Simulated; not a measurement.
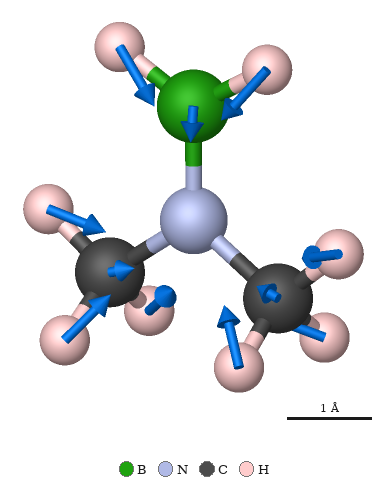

This is a relaxation of C₂H₈BN. The starting structure is drawn; blue arrows show the displacements, 30 times their true length. The two geometries are superimposed by the best rigid fit.

A ball-and-stick model, seen at a tilt.

The start comes from PBE-D4/def2-SVP.

These are results of RKS PBE0-D4/def2-TZVP, not measurements. (force threshold 0.005 eV/Å; at most 150 steps)

**Which element moves most?**

Hydrogen: up to 0.029 Å, against 0.015 Å for boron.

**Describe the change and its energy.**

The energy falls by 0.048 eV in 4 geometry steps. Largest force component: 0.41 eV/Å at the start, 0.0011 eV/Å at the end. The largest moves after the best rigid fit, 0.029 Å, are those of H atoms. Largest moves by element: H 0.029 Å, B 0.015 Å, C 0.012 Å, N 0.002 Å. Near-neighbour distances that change, for instance: B–H 1.217 → 1.198 Å, C–H 1.113 → 1.096 Å, B–N 1.401 → 1.385 Å, C–N 1.455 → 1.445 Å. The run took roughly 70 core-seconds on a shared host.
